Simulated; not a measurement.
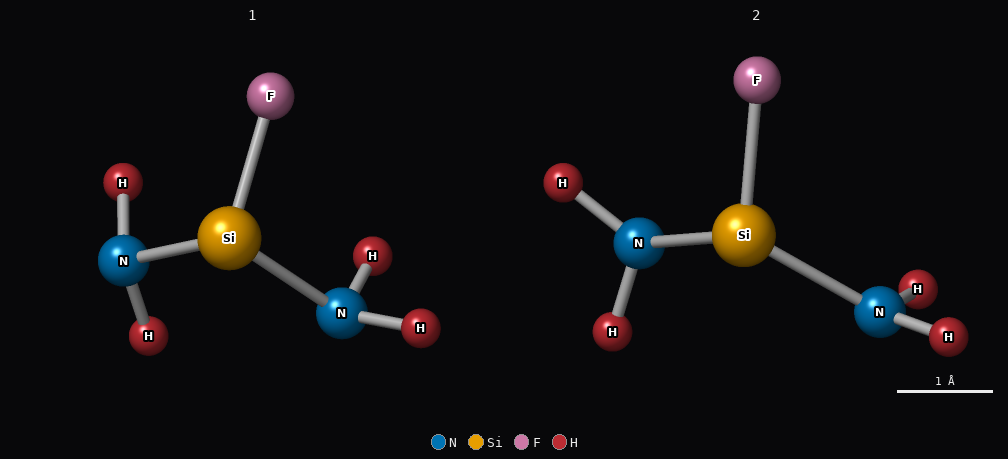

Two geometries of SiN2H4F (multiplicity 2) (coarse preliminary run), drawn at one scale. One is the start of a relaxation, the other its converged end. A ball-and-stick model, seen at a tilt.

Level of theory: UKS PBE-D4/def2-SVP. Settings: force threshold 0.03 eV/Å; at most 200 steps.

**Which one is relaxed?**

Structure 2 is the relaxed one. The start comes from a force field. After 9 accepted moves (12 points after the start) the energy has fallen by 1.730 eV. Largest force component: 6.4 eV/Å at the start, 0.0049 eV/Å at the end. The line search rejected the trial steps at points 5, 8, 11 of the run, counted from 0. An H atom moves most after the best rigid fit: 0.72 Å. By element the largest moves are H 0.72 Å, N 0.44 Å, F 0.28 Å, Si 0.22 Å. Near-neighbour distances that change, for instance: N–Si 1.623 → 1.745 Å, F–Si 1.557 → 1.658 Å, H–N 0.951 → 1.026 Å, N–Si 1.682 → 1.731 Å. Among the angles between lasting bonds that change: N–Si–N 92.0° → 105.0°, Si–N–H 107.3° → 120.2°, N–Si–F 103.5° → 116.0°. The run took of the order of 30 core-seconds on a shared host.
